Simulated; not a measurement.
# Structure of LaN

LaN, cubic, space group F4̄3m (No. 216), a = 5.547 Å. This is the relaxed structure, by PBEsol.

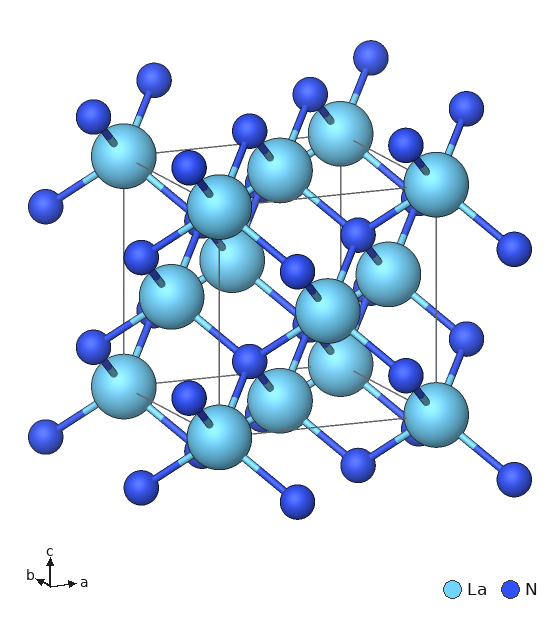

Thin lines mark the conventional cell. Atoms beyond the cell are drawn where they complete the neighbours of those inside.

**By how many N atoms is La surrounded, and in which shape?** Four N, at the corners of a regular tetrahedron, 2.40 Å away.

**And seen from N: to which atoms is it bound?** To four La.

**Which formula do these two numbers give?** Each La has 4 bonds to N and each N has 4 to La, so there is 4/4 = 1 N for each La: LaN.

The structure was constructed for the calculation and doesn't come from an experiment.

The run (cell relaxation, PBEsol, LaN, 2 atoms, k-mesh 8×8×8, cutoff 420 eV) took 3.8 s on 2 threads of Arm Neoverse V2, shared host.
